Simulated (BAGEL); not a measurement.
# BHBr (SMILES [BH]Br) at UHF/6-31G(d) (density fitting with qzvpp-jkfit, spherical functions)

What is the energy change on altering one bond length of BHBr at UHF/6-31G* (density fitting with qzvpp-jkfit, spherical functions)? 

Program for the calculation: BAGEL 1.2.2.

24 further runs of the same task are left out: 24 set aside as unsound or not needed.

## (1) The system as given

BHBr has 3 atoms, charge 0, and is taken as a doublet. As SMILES, `[BH]Br`. The coordinates come from a PBE0-D4/def2-TZVP relaxation.

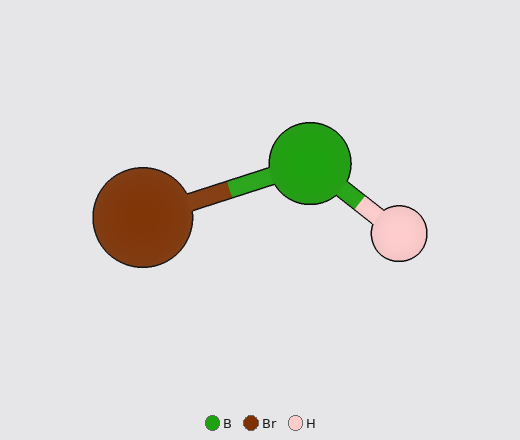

The structure, seen from a chosen angle (boron green, bromine brown, hydrogen pink).

## (2) The energy at UHF/6-31G(d) (density fitting with qzvpp-jkfit, spherical functions)

calc.json

```json
{ "bagel" : [

{
  "title" : "molecule",
  "basis" : "6-31gs.json",
  "df_basis" : "qzvpp-jkfit",
  "angstrom" : true,
  "geometry" : [
    { "atom" : "B", "xyz" : [      -0.094500,      -0.523000,      -0.115700 ] },
    { "atom" : "Br", "xyz" : [       1.181000,       0.563200,       0.709800 ] },
    { "atom" : "H", "xyz" : [      -1.097400,      -0.105000,      -0.607300 ] }
  ]
},

{ "title" : "uhf", "nopen" : 1 },

{ "title" : "print", "file" : "orbitals.molden", "orbitals" : true }

]}
```

The basis set 6-31G* is read from a file made from the Basis Set Exchange's data (not shown).

Started as:

```bash
$ BAGEL_NUM_THREADS=1 BAGEL calc.json > calc.out
```

The program printed:

```text
* using 1 threads per process

  ===============================================================
  ===============================================================

  *** Geometry ***

  { "atom" : "B", "xyz" : [     -0.178579,     -0.988327,     -0.218641 ] },
  { "atom" : "Br", "xyz" : [      2.231767,      1.064294,      1.341328 ] },
  { "atom" : "H", "xyz" : [     -2.073785,     -0.198421,     -1.147631 ] },

  Number of auxiliary basis functions:      359

  Since a DF basis is specified, we compute 2- and 3-index integrals:
    o Being stored without compression. Storage requirement is 0.007 GB

  Number of basis functions:       48
  Number of electrons      :       41

    * METHOD: MOLECULE                             0.16

  *** Open-shell HF ***

  === Nuclear Repulsion ===
    58.6237283535

      * DIIS with orbital gradients will be used.

  === UHF iteration (6-31gs.json) ===
      0      -2597.28262538          0.01725512           0.05
      1      -2597.31577454          0.00778405           0.05
      2      -2597.32240180          0.00401718           0.05
      3      -2597.32389354          0.00170098           0.05
      4      -2597.32473107          0.00035682           0.05
      5      -2597.32480599          0.00014252           0.05
      6      -2597.32482977          0.00003922           0.05
      7      -2597.32483364          0.00001519           0.05
      8      -2597.32483461          0.00000620           0.05
      9      -2597.32483481          0.00000202           0.05
     10      -2597.32483483          0.00000097           0.04
     11      -2597.32483483          0.00000037           0.04
     12      -2597.32483483          0.00000015           0.05
     13      -2597.32483483          0.00000009           0.05
     14      -2597.32483483          0.00000005           0.05
     15      -2597.32483483          0.00000002           0.05
     16      -2597.32483483          0.00000001           0.05
    * SCF iteration converged.

    * S^2 (UHF) is 0.7541

    * Permanent dipole moment:
           (    0.247131,     0.063450,     0.141744) a.u.

    * METHOD: UHF                                  0.97

    * METHOD: PRINT                                0.01

  ===============================================================
```

Wall time 1.4 s (1 thread of Intel Xeon Platinum 8259CL at 2.50GHz (Skylake/Cascade Lake), shared host).

## (3) The distorted shape at the same level

hf.json

```json
{ "bagel" : [

{
  "title" : "molecule",
  "basis" : "6-31gs.json",
  "df_basis" : "qzvpp-jkfit",
  "angstrom" : true,
  "geometry" : [
    { "atom" : "B", "xyz" : [      -0.477172,      -0.848879,      -0.363364 ] },
    { "atom" : "Br", "xyz" : [       1.181000,       0.563200,       0.709800 ] },
    { "atom" : "H", "xyz" : [      -1.480072,      -0.430879,      -0.854964 ] }
  ]
},

{
  "title" : "uhf",
  "nopen" : 1
},

{
  "title" : "print",
  "file" : "orbitals.molden",
  "orbitals" : true
}

]}
```

The basis set 6-31G* is read from a file made from the Basis Set Exchange's data (not shown).

Started as:

```bash
$ BAGEL_NUM_THREADS=1 BAGEL hf.json > hf.out
```

The program printed:

```text
* using 1 threads per process

  ===============================================================
  ===============================================================

  *** Geometry ***

  { "atom" : "B", "xyz" : [     -0.901724,     -1.604149,     -0.686658 ] },
  { "atom" : "Br", "xyz" : [      2.231767,      1.064294,      1.341328 ] },
  { "atom" : "H", "xyz" : [     -2.796931,     -0.814243,     -1.615648 ] },

  Number of auxiliary basis functions:      359

  Since a DF basis is specified, we compute 2- and 3-index integrals:
    o Being stored without compression. Storage requirement is 0.007 GB

  Number of basis functions:       48
  Number of electrons      :       41

    * METHOD: MOLECULE                             0.15

  *** Open-shell HF ***

  === Nuclear Repulsion ===
    46.0704031291

      * DIIS with orbital gradients will be used.

  === UHF iteration (6-31gs.json) ===
      0      -2597.18805511          0.02364212           0.05
      1      -2597.25097738          0.01490139           0.05
      2      -2597.26767854          0.00896740           0.05
      3      -2597.27265965          0.00237586           0.04
      4      -2597.27488210          0.00100108           0.05
      5      -2597.27532691          0.00045787           0.05
      6      -2597.27548884          0.00017181           0.05
      7      -2597.27551109          0.00005263           0.05
      8      -2597.27551258          0.00002017           0.05
      9      -2597.27551285          0.00000532           0.05
     10      -2597.27551290          0.00000333           0.05
     11      -2597.27551294          0.00000256           0.05
     12      -2597.27551298          0.00000187           0.05
     13      -2597.27551300          0.00000112           0.05
     14      -2597.27551302          0.00000057           0.05
     15      -2597.27551302          0.00000026           0.05
     16      -2597.27551302          0.00000010           0.05
     17      -2597.27551302          0.00000004           0.05
     18      -2597.27551302          0.00000002           0.05
     19      -2597.27551302          0.00000001           0.05
    * SCF iteration converged.

    * S^2 (UHF) is 0.7588

    * Permanent dipole moment:
           (    1.070652,     0.697227,     0.666366) a.u.

    * METHOD: UHF                                  1.09

    * METHOD: PRINT                                0.01

  ===============================================================
```

Wall time 1.5 s (1 thread of Intel Xeon Platinum 8259CL at 2.50GHz (Skylake/Cascade Lake), shared host).

## (4) What came out

At UHF/6-31G* (density fitting with qzvpp-jkfit, spherical functions):

| quantity | value |
| --- | --- |
| first shape: total energy | -2597.32483 Eh |
| first shape: dipole moment | 0.74 D |
| first shape: ⟨S²⟩ | 0.754 |
| distorted shape: total energy | -2597.27551 Eh |
| distorted shape: dipole moment | 3.66 D |
| distorted shape: ⟨S²⟩ | 0.759 |
| energy change with the B1–Br2 bond stretched from 1.868 to 2.428 Å | 1.342 eV |

**Reading.** With the B1–Br2 bond stretched from 1.868 to 2.428 Å the energy rises by 1.34 eV (31 kcal/mol). The first shape isn't relaxed at this level, so the change isn't measured from a minimum.
